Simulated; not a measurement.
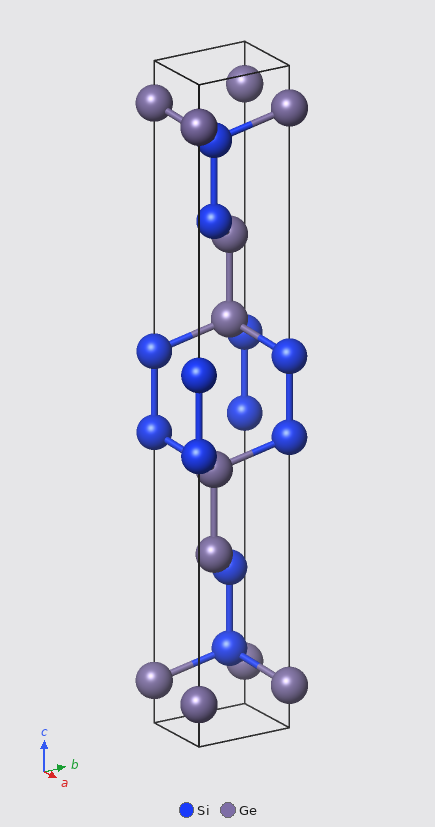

A ball-and-stick rendering, viewed slightly off an axis. The conventional unit cell is drawn as a box.

SiGe, space group R-3m (No. 166), a = 3.92 Å, b = 3.92 Å, c = 19.20 Å, α = 90.00°, β = 90.00°, γ = 120.00°.

Theory: difference of finished runs, DFT, HSE06, plane waves, PAW. Numerical settings: wavefunction cutoff 420 eV.

Question: Is the electronic structure metallic or gapped?

Answer: A semiconductor at this level, with a gap of 1.00 eV.

It goes back to a structure type filled with these elements by a generator (whether the compound takes this form wasn't checked). Earlier steps of the study may have refined or changed the cell and positions. A calculation with the program used it as input.
